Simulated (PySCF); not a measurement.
# Au: atomic calculation

System: Au, configuration 1s2 2s2 2p6 3s2 3p6 3d10 4s2 4p6 4d10 4f14 5s2 5p6 5d9 6s1 7s1, multiplicity 4.
Method: unrestricted PBE0, ANO-RCC-VTZP, spin-free X2C-1e, Gaussian nucleus (PySCF).

## The input
```python
from pyscf import gto, scf, dft, mp, cc
import basis_set_exchange as bse
mol = gto.M(atom="Au 0 0 0", charge=0, spin=3, symmetry="D2h",
            basis=gto.basis.parse(bse.get_basis("ANO-RCC-VTZP", elements=["Au"], fmt="nwchem")),
            nucmod="G")
mf = dft.UKS(mol, xc="PBE0").sfx2c1e()
mf.irrep_nelec = {'Ag': (13, 10), 'B1g': (3, 3), 'B2g': (3, 3), 'B3g': (3, 3), 'Au': (1, 1), 'B1u': (6, 6), 'B2u': (6, 6), 'B3u': (6, 6)}
mf.kernel()
```

The script is an equivalent of what the driver set up; the driver started from orbitals of its own, so the log can be shorter than this script's would be, and it computed the properties (radii, ⟨L²⟩, response) afterwards. It held the occupations shell by shell, which the script's counts by irreducible representation don't always enforce.

Hardware: 1 CPU thread, shared host.

## The program's output (extracts)
```
damping factor = 0
level_shift factor = 0
DIIS = <class 'pyscf.scf.diis.CDIIS'>
diis_start_cycle = 1
diis_space = 10
diis_damp = 0
SCF conv_tol = 1e-09
SCF conv_tol_grad = None
number electrons alpha = 41  beta = 38
XC functionals = PBE0
    C. Adamo and V. Barone.,  J. Chem. Phys. 110, 6158 (1999)
    M. Ernzerhof and G. E. Scuseria.,  J. Chem. Phys. 110, 5029 (1999)
cycle= 1 E= -19013.3708762524  delta_E= -0.0133  |g|= 0.148  |ddm|= 0.115
cycle= 2 E= -19013.3705383461  delta_E= 0.000338  |g|= 0.142  |ddm|= 0.0583
cycle= 3 E= -19013.3729796906  delta_E= -0.00244  |g|= 0.0125  |ddm|= 0.0382
cycle= 4 E= -19013.3730138724  delta_E= -3.42e-05  |g|= 0.000524  |ddm|= 0.00544
cycle= 5 E= -19013.3730140749  delta_E= -2.03e-07  |g|= 0.000138  |ddm|= 0.000856
cycle= 6 E= -19013.3730141142  delta_E= -3.93e-08  |g|= 4.93e-05  |ddm|= 0.000497
cycle= 7 E= -19013.3730141216  delta_E= -7.38e-09  |g|= 4.28e-06  |ddm|= 0.000315
cycle= 8 E= -19013.3730141216  delta_E= -3.27e-11  |g|= 3.17e-07  |ddm|= 2.13e-05
converged SCF energy = -19013.3730141216  <S^2> = 3.7510135  2S+1 = 4.0005067
```

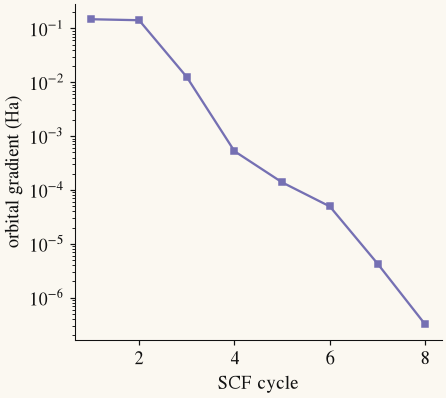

Fig. 1: Convergence: orbital gradient against the SCF cycle. The residual falls almost steadily, with no more than small rises or pauses. It goes from 0.15 to 3.2×10⁻⁷ in 8 steps.

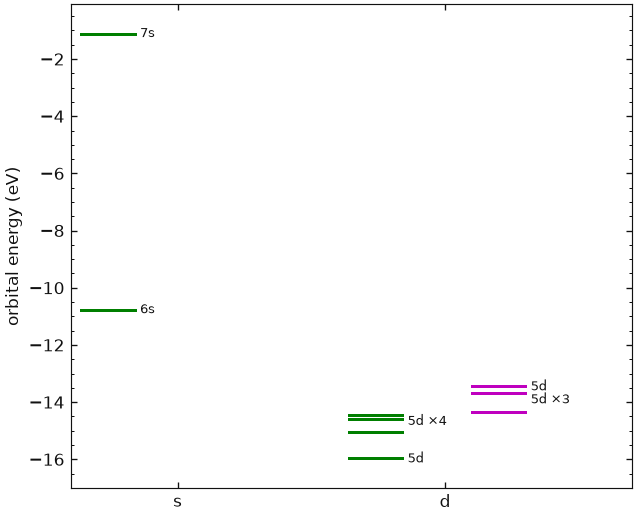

Fig. 2: Orbital energies of the mean field, from the top down to −16.0 eV, by angular momentum, α spin at the left of each column and β at the right; ×n counts the orbitals under one label. Empty levels that the record names by l alone aren't drawn. The highest filled orbital is 7s α at −1.12 eV, the lowest empty one d β at −9.83 eV.

## Summary

- outcome: converged
- total energy: −19013.3730 hartree
- ⟨S²⟩: 3.751
- ⟨L²⟩: 6.01
- SCF iterations: 8
- CPU time: 6 s (integrals apart)

## Remarks

The driver held the occupations shell by shell, and empty p levels lie below the filled 7s. This is not the ground configuration of the species.
